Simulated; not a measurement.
# Calculations on H$_{29}$C$_{8}$Cl$_{3}$

**1. Relaxation**

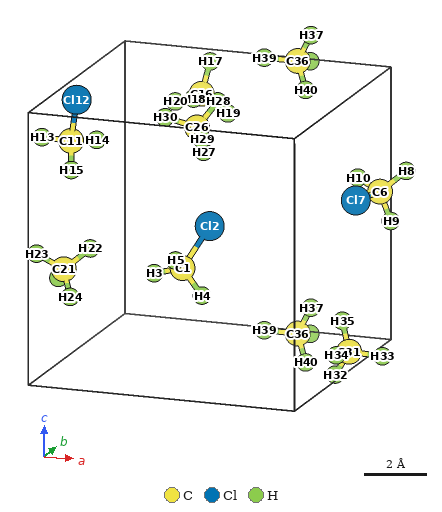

Starting structure of an amorphous cell of composition H$_{29}$C$_{8}$Cl$_{3}$. The picture is a ball-and-stick view of the cell of the calculation (origin shifted), seen slightly off an axis.

The cell holds 3 CH3Cl + 5 CH4. The run prepares the start of a later molecular dynamics calculation, from a guessed geometry.

Method: DFT r2SCAN-D3(BJ), scalar-relativistic, plane waves, PAW.

Input
```yaml
crystal:
  lattice:
    - [9.158906, 0.0, 0.0]
    - [0.0, 9.158906, 0.0]
    - [0.0, 0.0, 9.158906]
  atoms:
    - { symbol: C, position: [0.9211581, 0.9416293, 0.9154217] }
    - { symbol: Cl, position: [0.9714381, 1.0845452, 1.0366844] }
    - { symbol: H, position: [0.8083874, 0.9576474, 0.8816432] }
    - { symbol: H, position: [0.9927812, 0.9445044, 0.8206765] }
    - { symbol: H, position: [0.9323563, 0.837608, 0.9717153] }
    - { symbol: C, position: [0.4514332, 0.5261393, 0.0928573] }
    - { symbol: Cl, position: [0.4299548, 0.3339423, 0.108878] }
    - { symbol: H, position: [0.5366911, 0.5617398, 0.1675467] }
    - { symbol: H, position: [0.4818096, 0.5523254, -0.0189744] }
    - { symbol: H, position: [0.3485926, 0.578835, 0.1204571] }
    - { symbol: C, position: [0.5069771, 0.9284101, 0.3461327] }
    - { symbol: Cl, position: [0.5540136, 0.8569292, 0.5203043] }
    - { symbol: H, position: [0.38995, 0.9486681, 0.3431223] }
    - { symbol: H, position: [0.566268, 1.0299015, 0.3288447] }
    - { symbol: H, position: [0.5366961, 0.8492383, 0.2626857] }
    - { symbol: C, position: [0.7738615, 0.5458326, 0.3821126] }
    - { symbol: H, position: [0.7858283, 0.6000252, 0.4873484] }
    - { symbol: H, position: [0.7857819, 0.4283275, 0.3964334] }
    - { symbol: H, position: [0.8575793, 0.5853727, 0.3073963] }
    - { symbol: H, position: [0.6662564, 0.5696048, 0.3372724] }
    - { symbol: C, position: [0.5067851, 0.8541256, 0.8946978] }
    - { symbol: H, position: [0.589884, 0.8991967, 0.966932] }
    - { symbol: H, position: [0.4254071, 0.796078, 0.9592169] }
    - { symbol: H, position: [0.5576137, 0.7787979, 0.8179072] }
    - { symbol: H, position: [0.4542355, 0.9424298, 0.8347351] }
    - { symbol: C, position: [0.9182534, 0.1001873, 0.3896726] }
    - { symbol: H, position: [0.9219509, 0.1573766, 0.2854117] }
    - { symbol: H, position: [0.9722422, 0.1658875, 0.4728791] }
    - { symbol: H, position: [0.9739103, -0.0044708, 0.379493] }
    - { symbol: H, position: [0.8049102, 0.0819558, 0.4209064] }
    - { symbol: C, position: [0.4484266, 0.2136793, 0.5873518] }
    - { symbol: H, position: [0.3861541, 0.24242, 0.4901369] }
    - { symbol: H, position: [0.5618655, 0.2465153, 0.5729282] }
    - { symbol: H, position: [0.443062, 0.0960787, 0.6045543] }
    - { symbol: H, position: [0.4026247, 0.2697033, 0.6817876] }
    - { symbol: C, position: [0.1332017, 0.5504288, 0.5353702] }
    - { symbol: H, position: [0.188483, 0.5347011, 0.6395395] }
    - { symbol: H, position: [0.1383961, 0.6652517, 0.5046562] }
    - { symbol: H, position: [0.019414, 0.5171793, 0.5454422] }
    - { symbol: H, position: [0.1865138, 0.4845832, 0.451843] }
basis:
  ecutwfc: 500.0
kpoints:
  mp_grid: { grid: [1, 1, 1] }
hamiltonian:
  xc: r2scan
  dispersion: d3bj
scf:
  occupations: { method: fermi_dirac, width: 0.02 }
  lower_state_search: "off"
relax:
  f_tol: 0.3
  max_steps: 15
  adjacent_minimum: "off"
```

Launched with:
```bash
dft run input.yaml --threads 1 --pin off --max-ram 3072MiB --backend cpu --events-out ev --progress --plain --runs-dir out
```

Question: Predict the outcome.

Answer: The largest move is that of Cl2, 0.20 Å roughly along [1 0 −2]. Largest moves by element: Cl 0.20 Å, H 0.14 Å, C 0.10 Å. The lattice vectors keep their values. Some distances before and after: C11–Cl12 1.777 → 1.784 Å. The energy falls by 0.141 eV per cell of the calculation in 1 geometry step. The largest force component left free by the constraints goes from 0.32 to 0.17 eV/Å.

The structure at the end:

```xyz
40
Lattice="9.1589 0.0000 0.0000 0.0000 9.1589 0.0000 0.0000 0.0000 9.1589" Properties=species:S:1:pos:R:3 pbc="T T T"
C     8.4526    8.5994    8.2878
Cl    8.9776    0.7953    0.1554
H     7.4200    8.7686    7.9988
H     9.0955    8.5730    7.4122
H     8.5401    7.6766    8.8593
C     4.1197    4.7936    0.8372
Cl    3.9316    3.0350    1.0371
H     4.9060    5.1354    1.5033
H     4.3889    5.0005    8.9648
H     3.1788    5.2760    1.0884
C     4.6490    8.4771    3.1309
Cl    5.1021    7.7074    4.6751
H     3.5788    8.6677    3.1384
H     5.1935    0.2542    3.0261
H     4.9106    7.7923    2.3269
C     7.0874    4.9915    3.5066
H     7.2051    5.4868    4.4667
H     7.2019    3.9160    3.6258
H     7.8401    5.3617    2.8128
H     6.0937    5.2094    3.1243
C     4.6296    7.8442    8.2221
H     5.3732    8.2472    8.9072
H     3.8537    7.3338    8.7896
H     5.1050    7.1405    7.5401
H     4.1839    8.6551    7.6497
C     8.4023    0.9400    3.6677
H     8.4146    1.5051    2.7402
H     8.9065    1.5069    4.4481
H     8.9140    9.1495    3.5073
H     7.3713    0.7495    3.9587
C     4.0871    2.0094    5.3898
H     3.5264    2.2676    4.4935
H     5.1323    2.2835    5.2549
H     4.0215    0.9391    5.5649
H     3.6769    2.5409    6.2457
C     1.2434    5.0377    4.9106
H     1.7657    4.9005    5.8550
H     1.2721    6.0885    4.6279
H     0.2093    4.7204    5.0175
H     1.7258    4.4394    4.1403
```

The end point in the same view:

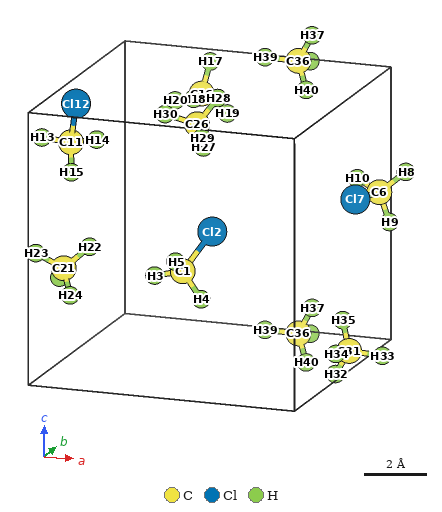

**2. Dynamics**

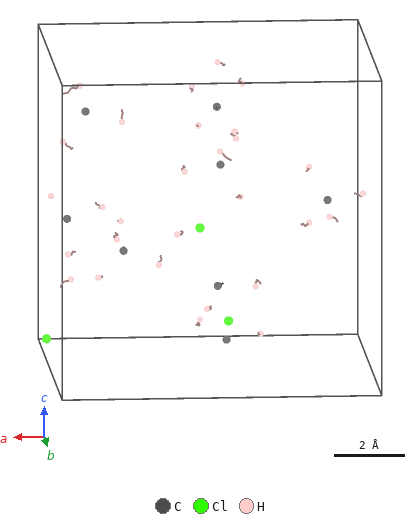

Molecular dynamics of a periodic cell with 3 CH3Cl + 5 CH4 at 0.501 g/cm³, 22 fs long. Lines trace each atom's path, in the colour of its element; spheres stand at the starting positions. Seen from a free direction in the simulation cell.

All numbers below come from DFT r2SCAN-D3(BJ), scalar-relativistic, plane waves, PAW. Settings: plane-wave cutoff 500 eV; k-point mesh 1 × 1 × 1; Fermi-Dirac smearing 0.02 eV; Langevin thermostat (NVT); set temperature 250 K; time step 0.75 fs; friction 0.02 per fs.

Question: How do the atoms move?

Answer: In the second half of the run the atoms are, in the root-mean-square, this far from where they began (common drift taken out): H 0.23 Å, C 0.08 Å, Cl 0.06 Å. The heavy atoms stay within a fraction of a molecule's size of their starting places; so short a run doesn't tell a liquid from a solid. Over the second half the temperature averages 185 K (spread ±13 K). The potential energy in the second half lies on average 10.1 meV per atom above the first frame.

The run took 13 min on 1 thread of AMD EPYC 9R14 (Zen 4) (shared host), peak memory 2.1 GiB.

**3. Dynamics**

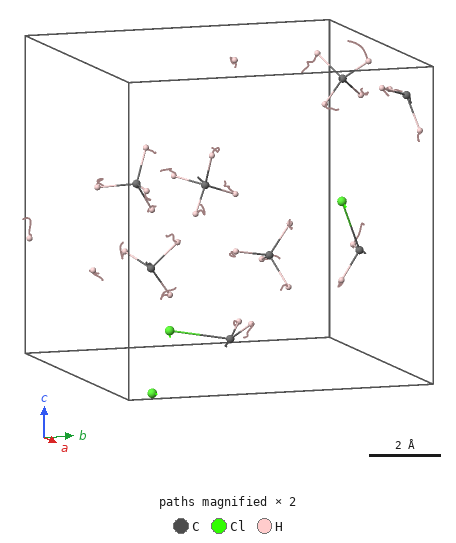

First-principles dynamics of a periodic cell with 3 CH3Cl + 5 CH4 at 0.501 g/cm³, 20 fs long. It starts from the last geometry of an earlier run, with fresh velocities. Lines trace each atom's path, in the colour of its element; spheres stand at the starting positions. The excursions are magnified 2 times. Seen slightly off an axis in the simulation cell.

The calculation used DFT r2SCAN-D3(BJ), scalar-relativistic, plane waves, PAW. Settings: plane-wave cutoff 500 eV; k-point mesh 1 × 1 × 1; Fermi-Dirac smearing 0.02 eV; Langevin thermostat (NVT); set temperature 250 K; time step 0.5 fs; friction 0.02 per fs.

Question: Describe the motion.

Answer: In the second half of the run the atoms are, in the root-mean-square, this far from where they began (common drift taken out): H 0.19 Å, C 0.10 Å, Cl 0.07 Å. The heavy atoms stay within a fraction of a molecule's size of their starting places; so short a run doesn't tell a liquid from a solid. The mean temperature in the second half is 219 K (standard deviation 21 K). The potential energy still changes at the end, so equilibrium isn't shown. The potential energy in the second half lies on average 6.3 meV per atom above the first frame.

Cost: 16 min on 1 thread of AMD EPYC 9R14 (Zen 4), with other jobs on the host, peak memory 2.2 GiB.
